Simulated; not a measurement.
**Geometry relaxation, with input and output: ZnHCl2O**

The run: geometry relaxation of ZnHCl2O, multiplicity 2. Method and program: UHF/def2-SVP.

The input holds or restrains some coordinates. It belongs to a series of runs on one base structure; here: pulled along the bonds that form and break, towards end B. Figures and captions count atoms from 1; the log counts them from 0 in places.

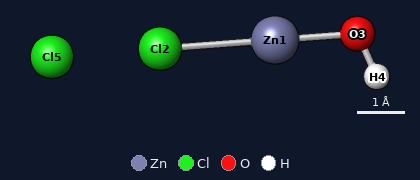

Figure 1. The structure as given in the input (ball-and-stick view, seen on its broad side; atoms are numbered from 1 in the order of the input). Sticks mark near contacts. Bond lengths as drawn: Cl–Zn 2.49 Å, H–O 1.01 Å and O–Zn 1.79 Å.

**Results in brief**

```csv
quantity,value
outcome,converged under the restraints of the input
total energy,−75418.5648 eV
mean-field energy,−75418.5648 eV
⟨S²⟩,0.761
"largest force (length of the vector) at the end, held atoms and coordinates included",0.061 eV/Å
hardware,"2 threads of Arm Neoverse V1, 24 GiB of memory available, shared host"
wall time,19 s (CPU time 36 s)
peak memory,0.28 GiB
```

**The input**
```yaml
crystal:
  periodic: [false, false, false]
  atoms:
    - { symbol: Zn, position_ang: [0.0, 0.0, 0.0] }
    - { symbol: Cl, position_ang: [0.0, 0.0, 2.49] }
    - { symbol: O, position_ang: [0.0, 0.0, -1.79] }
    - { symbol: H, position_ang: [0.2547, -0.9174, -2.1271] }
    - { symbol: Cl, position_ang: [0.0, 0.0, 4.83] }
magnetization:
  spin_polarized: true
  initial_magnetization: 1
basis:
  gaussian: { orbitals: def2-SVP }
hamiltonian:
  xc: hf
relax:
  f_tol: 0.15
  max_steps: 25
  restrain:
    - { distance: [1, 4], at: 2.04, k: 30.0 }
    - { distance: [0, 1], at: 3.44, k: 30.0 }
output:
  orbitals: {}
```

Command:
```bash
dft run input.yaml --threads 2 --pin off --max-ram 3072MiB --backend cpu --events-out ev --progress --plain --runs-dir out
```

**What the program printed**
```
The last accepted step is kept in [file] (removed where the run ends without a failure and the disk answers)
Engine: dft, aarch64-unknown-linux-gnu
Functional definition: HF
  exchange = exact_x
  correlation = 0
847 factors; integrals over basis functions are off by at most 3.9e-4 eV
mean field evaluation 1: about -75416.2296 eV, gradient 2.7e1 eV
mean field evaluation 2: about -75416.2373 eV, gradient 2.7e1 eV
mean field evaluation 4: about -75419.6853 eV, gradient 2.9e0 eV
mean field evaluation 8: about -75419.8827 eV, gradient 1.1e-1 eV
mean field evaluation 16: about -75419.3660 eV, gradient 1.8e0 eV
mean field evaluation 32: about -75419.1444 eV, gradient 5.0e0 eV
mean field evaluation 64: about -75418.6653 eV, gradient 1.9e0 eV
mean field -75419.88239691 eV, -2771.6295566540 hartree, gradient 2.5e-5 eV, S^2 0.777985; 3 other end points of the search recorded, 0 dependent functions left out
the calculation of the forces begins
reference -75419.88239691 eV, -2771.6295566540 hartree; 37, 36 occupied and 49, 50 virtual orbitals, 847 factors
relax step   1: F+E_penalty+E_count = -75419.88239691 eV  Δ(F+E_penalty+E_count) = +0.000e0 eV  max|allowed force component| = 4.993e0 eV/Å  E_restraint = 14.88750000 eV  max|allowed force component, restraints' pulls added| = 3.251e1 eV/Å  Δτ_max = 0.0000 Å  (201 SCF iters, accepted)
  distance Cl 1 - Cl 4 = 2.3400 Å
  distance Zn 0 - Cl 1 = 2.4900 Å
these checks for a lower state are left out or cut short: starts, cluster_reference, orbital_swaps, neighbouring_geometries, increment
847 factors; integrals over basis functions are off by at most 6.4e-4 eV
mean field -75418.66410813 eV, -2771.5847853674 hartree, gradient 1.7e-5 eV, S^2 0.854803; 0 other end points of the search recorded, 0 dependent functions left out
the calculation of the forces begins
reference -75418.66410813 eV, -2771.5847853674 hartree; 37, 36 occupied and 49, 50 virtual orbitals, 847 factors
relax step   2: F+E_penalty+E_count = -75418.66410813 eV  Δ(F+E_penalty+E_count) = +1.218e0 eV  max|allowed force component| = 4.449e0 eV/Å  E_restraint = 5.73756285 eV  max|allowed force component, restraints' pulls added| = 1.831e1 eV/Å  Δτ_max = 0.1948 Å  (43 SCF iters, accepted)
  distance Cl 1 - Cl 4 = 2.1625 Å
  distance Zn 0 - Cl 1 = 2.8338 Å
these checks for a lower state are left out or cut short: starts, cluster_reference, orbital_swaps, neighbouring_geometries, increment
847 factors; integrals over basis functions are off by at most 1.0e-3 eV
mean field evaluation 96: about -75418.1523 eV, gradient 4.2e-3 eV
mean field -75418.15228530 eV, -2771.5659762251 hartree, gradient 2.7e-5 eV, S^2 0.775552; 0 other end points of the search recorded, 0 dependent functions left out
the calculation of the forces begins
reference -75418.15228530 eV, -2771.5659762251 hartree; 37, 36 occupied and 49, 50 virtual orbitals, 847 factors
relax step   3: F+E_penalty+E_count = -75418.15228530 eV  Δ(F+E_penalty+E_count) = +5.118e-1 eV  max|allowed force component| = 5.123e0 eV/Å  E_restraint = 1.19143647 eV  max|allowed force component, restraints' pulls added| = 7.323e0 eV/Å  Δτ_max = 0.1947 Å  (44 SCF iters, accepted)
  distance Cl 1 - Cl 4 = 2.0322 Å
  distance Zn 0 - Cl 1 = 3.1583 Å
these checks for a lower state are left out or cut short: starts, cluster_reference, orbital_swaps, neighbouring_geometries, increment
848 factors; integrals over basis functions are off by at most 1.1e-3 eV
mean field -75418.45622291 eV, -2771.5771457264 hartree, gradient 2.6e-5 eV, S^2 0.758767; 0 other end points of the search recorded, 0 dependent functions left out
the calculation of the forces begins
reference -75418.45622291 eV, -2771.5771457264 hartree; 37, 36 occupied and 49, 50 virtual orbitals, 848 factors
relax step   4: F+E_penalty+E_count = -75418.45622291 eV  Δ(F+E_penalty+E_count) = -3.039e-1 eV  max|allowed force component| = 1.566e0 eV/Å  E_restraint = 0.01314277 eV  max|allowed force component, restraints' pulls added| = 1.576e0 eV/Å  Δτ_max = 0.1956 Å  (49 SCF iters, accepted)
  distance Cl 1 - Cl 4 = 2.0104 Å
  distance Zn 0 - Cl 1 = 3.4403 Å
these checks for a lower state are left out or cut short: starts, cluster_reference, orbital_swaps, neighbouring_geometries, increment
848 factors; integrals over basis functions are off by at most 9.2e-4 eV
mean field -75418.50496820 eV, -2771.5789370828 hartree, gradient 1.4e-5 eV, S^2 0.767108; 0 other end points of the search recorded, 0 dependent functions left out
the calculation of the forces begins
reference -75418.50496820 eV, -2771.5789370828 hartree; 37, 36 occupied and 49, 50 virtual orbitals, 848 factors
relax step   5: F+E_penalty+E_count = -75418.50496820 eV  Δ(F+E_penalty+E_count) = -4.875e-2 eV  max|allowed force component| = 1.710e0 eV/Å  E_restraint = 0.01116568 eV  max|allowed force component, restraints' pulls added| = 1.710e0 eV/Å  Δτ_max = 0.1948 Å  (52 SCF iters, accepted)
  distance Cl 1 - Cl 4 = 2.0671 Å
  distance Zn 0 - Cl 1 = 3.4371 Å
these checks for a lower state are left out or cut short: starts, cluster_reference, orbital_swaps, neighbouring_geometries, increment
848 factors; integrals over basis functions are off by at most 9.8e-4 eV
mean field -75418.55274372 eV, -2771.5806928006 hartree, gradient 1.8e-5 eV, S^2 0.763391; 0 other end points of the search recorded, 0 dependent functions left out
the calculation of the forces begins
reference -75418.55274372 eV, -2771.5806928006 hartree; 37, 36 occupied and 49, 50 virtual orbitals, 848 factors
relax step   6: F+E_penalty+E_count = -75418.55274372 eV  Δ(F+E_penalty+E_count) = -4.778e-2 eV  max|allowed force component| = 6.874e-1 eV/Å  E_restraint = 0.00200686 eV  max|allowed force component, restraints' pulls added| = 6.874e-1 eV/Å  Δτ_max = 0.0780 Å  (45 SCF iters, accepted)
  distance Cl 1 - Cl 4 = 2.0510 Å
  distance Zn 0 - Cl 1 = 3.4366 Å
these checks for a lower state are left out or cut short: starts, cluster_reference, orbital_swaps, neighbouring_geometries, increment
848 factors; integrals over basis functions are off by at most 1.0e-3 eV
mean field evaluation 128: about -75418.5601 eV, gradient 8.8e-2 eV
mean field -75418.56017588 eV, -2771.5809659273 hartree, gradient 2.0e-5 eV, S^2 0.761359; 0 other end points of the search recorded, 0 dependent functions left out
the calculation of the forces begins
reference -75418.56017588 eV, -2771.5809659273 hartree; 37, 36 occupied and 49, 50 virtual orbitals, 848 factors
relax step   7: F+E_penalty+E_count = -75418.56017588 eV  Δ(F+E_penalty+E_count) = -7.432e-3 eV  max|allowed force component| = 5.272e-1 eV/Å  E_restraint = 0.00003181 eV  max|allowed force component, restraints' pulls added| = 5.272e-1 eV/Å  Δτ_max = 0.0947 Å  (43 SCF iters, accepted)
  distance Cl 1 - Cl 4 = 2.0406 Å
  distance Zn 0 - Cl 1 = 3.4387 Å
these checks for a lower state are left out or cut short: starts, cluster_reference, orbital_swaps, neighbouring_geometries, increment
848 factors; integrals over basis functions are off by at most 1.0e-3 eV
mean field -75418.56478777 eV, -2771.5811354111 hartree, gradient 2.0e-5 eV, S^2 0.761139; 0 other end points of the search recorded, 0 dependent functions left out
the calculation of the forces begins
reference -75418.56478777 eV, -2771.5811354111 hartree; 37, 36 occupied and 49, 50 virtual orbitals, 848 factors
relax step   8: F+E_penalty+E_count = -75418.56478777 eV  Δ(F+E_penalty+E_count) = -4.612e-3 eV  max|allowed force component| = 6.056e-2 eV/Å  E_restraint = 0.00000699 eV  max|allowed force component, restraints' pulls added| = 5.334e-2 eV/Å  Δτ_max = 0.0172 Å  (42 SCF iters, accepted)
  distance Cl 1 - Cl 4 = 2.0394 Å
  distance Zn 0 - Cl 1 = 3.4398 Å
```

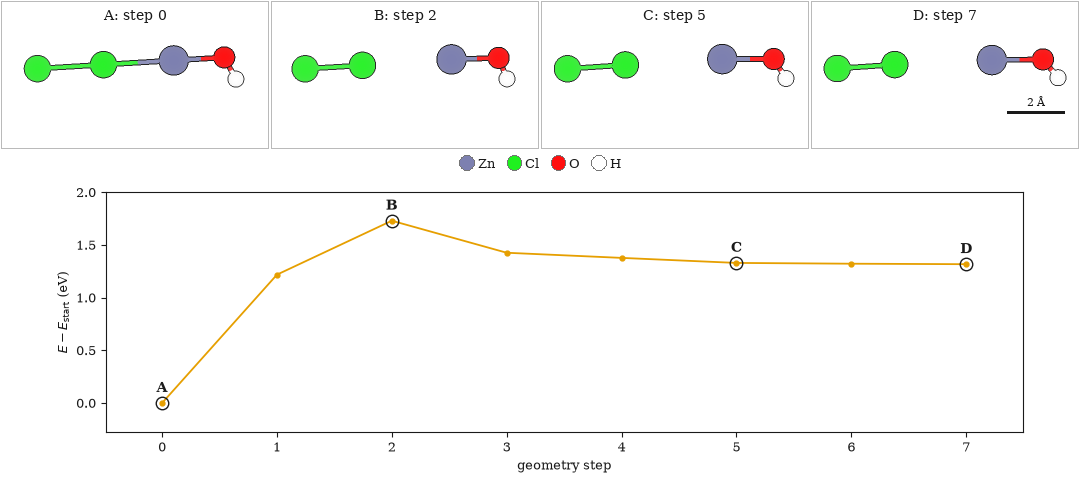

Figure 2. Frames of the restrained relaxation (ball-and-stick view, seen at a tilt) above the curves, on which the letters mark them (the first geometry is step 0 here and step 1 in the log).

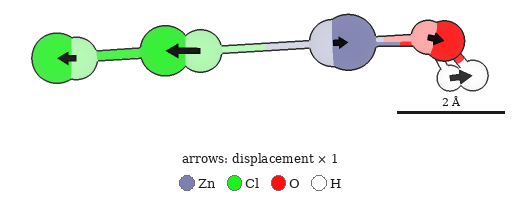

Figure 3. Start (faint) and end (solid) with the displacements as black arrows, at true length (ball-and-stick view, seen at a tilt). The two geometries are laid on each other by the best rigid fit. After 7 geometry steps the energy has risen by 1.318 eV. Largest force component: 5 eV/Å at the start, 0.061 eV/Å at the end. Cl2 moves most after the best rigid fit: 0.66 Å. By element the largest moves are Cl 0.66 Å, H 0.43 Å, O 0.32 Å, Zn 0.29 Å. Distances before and after: Zn1–Cl2 2.490 → 3.440 Å, Cl2–Cl5 2.340 → 2.039 Å, O3–H4 1.010 → 0.942 Å, Zn1–O3 1.790 → 1.804 Å. Bonds break: Zn1–Cl2 (2.49 → 3.44 Å). Among the angles that change: Zn1–O3–H4 109.5° → 123.0°. (Atoms are counted from 1 in the order of the input.)

```
848 factors; integrals over basis functions are off by at most 1.0e-3 eV
mean field -75418.56478777 eV, -2771.5811354111 hartree, gradient 2.0e-5 eV, S^2 0.761139; 1 other end points of the search recorded, 0 dependent functions left out
the calculation of the forces begins
reference -75418.56478777 eV, -2771.5811354111 hartree; 37, 36 occupied and 49, 50 virtual orbitals, 848 factors
Total energy: -75418.56478777 eV, -2771.5811354111 hartree
Atom 0 at     0.001263    -0.004550    -0.288614 Å, force     0.000065    -0.000233     0.060558 eV/Å
Atom 1 at    -0.012921     0.046539     3.150736 Å, force     0.000016    -0.000059    -0.014755 eV/Å
Atom 2 at     0.027396    -0.098678    -2.089990 Å, force    -0.012374     0.044570    -0.023943 eV/Å
Atom 3 at     0.246017    -0.886125    -2.559212 Å, force     0.012474    -0.044929    -0.026602 eV/Å
Atom 4 at    -0.007056     0.025415     5.189980 Å, force    -0.000181     0.000651     0.004742 eV/Å
Dipole moment:     0.065044    -0.234280     0.360115 e Å
```

**Trajectory as extended XYZ (Å, eV, eV/Å), 8 frames, from step=1 to step=8**
```
5
Properties=species:S:1:pos:R:3:forces:R:3 step=1 energy=-75419.88240
Zn    0.0000    0.0000    0.0000   -0.0502   0.1808   2.2106
Cl    0.0000    0.0000    2.4900    0.0002  -0.0008  -4.9927
O     0.0000    0.0000   -1.7900    0.8573  -3.0879  -0.6991
H     0.2547   -0.9174   -2.1271   -0.8074   2.9083   0.7224
Cl    0.0000    0.0000    4.8300    0.0001  -0.0004   2.7588
5
Properties=species:S:1:pos:R:3:forces:R:3 step=2 energy=-75418.66411
Zn   -0.0012    0.0043   -0.1490   -0.1041   0.3749   4.4488
Cl    0.0000    0.0000    2.6848   -0.0010   0.0035  -3.5478
O     0.0041   -0.0147   -1.8483    0.4547  -1.6378  -2.8996
H     0.2518   -0.9071   -2.1318   -0.3502   1.2613  -0.2433
Cl    0.0000    0.0000    4.8472    0.0005  -0.0019   2.2420
5
Properties=species:S:1:pos:R:3:forces:R:3 step=3 energy=-75418.15229
Zn   -0.0067    0.0241   -0.2787   -0.1640   0.5907   5.1231
Cl    0.0003   -0.0011    2.8795   -0.0029   0.0103  -0.8952
O     0.0087   -0.0314   -1.9436    0.0534  -0.1922  -4.1338
H     0.2524   -0.9093   -2.1660    0.1121  -0.4036  -0.9163
Cl    0.0000    0.0002    4.9117    0.0014  -0.0052   0.8223
5
Properties=species:S:1:pos:R:3:forces:R:3 step=4 energy=-75418.45622
Zn   -0.0361    0.1301   -0.3625   -0.1175   0.4231   1.5663
Cl    0.0044   -0.0160    3.0745   -0.0073   0.0262  -0.5153
O     0.0183   -0.0658   -2.1111    0.1591  -0.5730  -1.0936
H     0.2677   -0.9643   -2.2828   -0.0378   0.1361  -0.4983
Cl    0.0004   -0.0014    5.0848    0.0034  -0.0123   0.5409
5
Properties=species:S:1:pos:R:3:forces:R:3 step=5 energy=-75418.50497
Zn    0.0111   -0.0401   -0.3128   -0.0447   0.1611  -0.0508
Cl   -0.0137    0.0493    3.1230    0.0058  -0.0209   0.3678
O     0.0167   -0.0601   -2.1372   -0.4323   1.5569   1.0939
H     0.2460   -0.8862   -2.4599    0.4748  -1.7102  -0.9992
Cl   -0.0055    0.0196    5.1899   -0.0036   0.0131  -0.4117
5
Properties=species:S:1:pos:R:3:forces:R:3 step=6 energy=-75418.55274
Zn   -0.0097    0.0348   -0.3066   -0.0144   0.0517  -0.0423
Cl   -0.0088    0.0319    3.1300   -0.0017   0.0061   0.1573
O     0.0240   -0.0866   -2.1182   -0.1753   0.6314   0.5116
H     0.2533   -0.9125   -2.4833    0.1908  -0.6874  -0.4461
Cl   -0.0042    0.0151    5.1810    0.0005  -0.0018  -0.1805
5
Properties=species:S:1:pos:R:3:forces:R:3 step=7 energy=-75418.56018
Zn    0.0003   -0.0011   -0.2817    0.0092  -0.0332  -0.1865
Cl   -0.0135    0.0487    3.1566    0.0001  -0.0003   0.0096
O     0.0272   -0.0979   -2.0937    0.1373  -0.4946  -0.1684
H     0.2475   -0.8915   -2.5755   -0.1464   0.5272   0.3650
Cl   -0.0068    0.0244    5.1971   -0.0003   0.0010  -0.0196
5
Properties=species:S:1:pos:R:3:forces:R:3 step=8 energy=-75418.56479
Zn    0.0013   -0.0046   -0.2886    0.0001  -0.0002   0.0606
Cl   -0.0129    0.0465    3.1507    0.0000  -0.0001  -0.0148
O     0.0274   -0.0987   -2.0900   -0.0124   0.0446  -0.0239
H     0.2460   -0.8861   -2.5592    0.0125  -0.0449  -0.0266
Cl   -0.0071    0.0254    5.1900   -0.0002   0.0007   0.0047
```

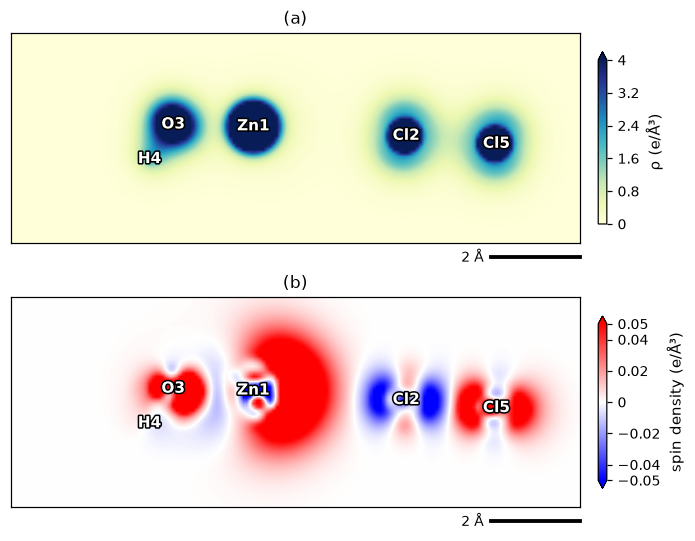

Figure 4. (a) total electron density; (b) spin density on the molecular plane. Atoms in the plane: Zn, Cl, O and H. Zn1···Cl2 (3.44 Å): ρ at the midpoint is about 0.07 e/Å³. Zn–O (1.80 Å): ρ is about 0.78 e/Å³ halfway. Cl–Cl (2.04 Å): ρ at the midpoint is about 0.91 e/Å³. O–H (0.94 Å): ρ is about 3.7 e/Å³ halfway, with its minimum of 2.5 e/Å³ about 0.8 Å from O. The unpaired spin (1 electron) lies mostly on Zn1 (about 0.8) and Cl5 (about 0.1), in electrons by Hirshfeld's partition.

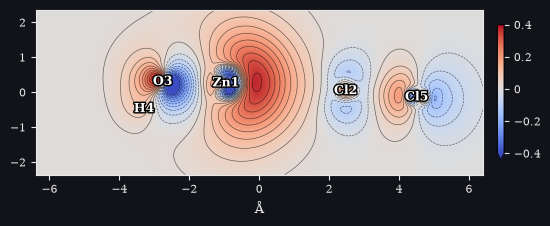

Figure 5. The HOMO (α) on the molecular plane (values in Å⁻³ᐟ²; the overall sign is arbitrary). It lies mainly on Zn1 (80 %); it is symmetric in the molecular plane (σ or in-plane lone-pair type). Its energy is −8.29 eV.

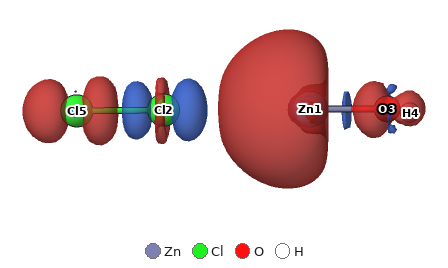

Figure 6. Isosurfaces of the spin density at +0.01 (red) and −0.01 e/Å³ (blue), seen from the side. The unpaired spin (1 electron) lies mostly on Zn1 (about 0.8) and Cl5 (about 0.1), in electrons by Hirshfeld's partition.
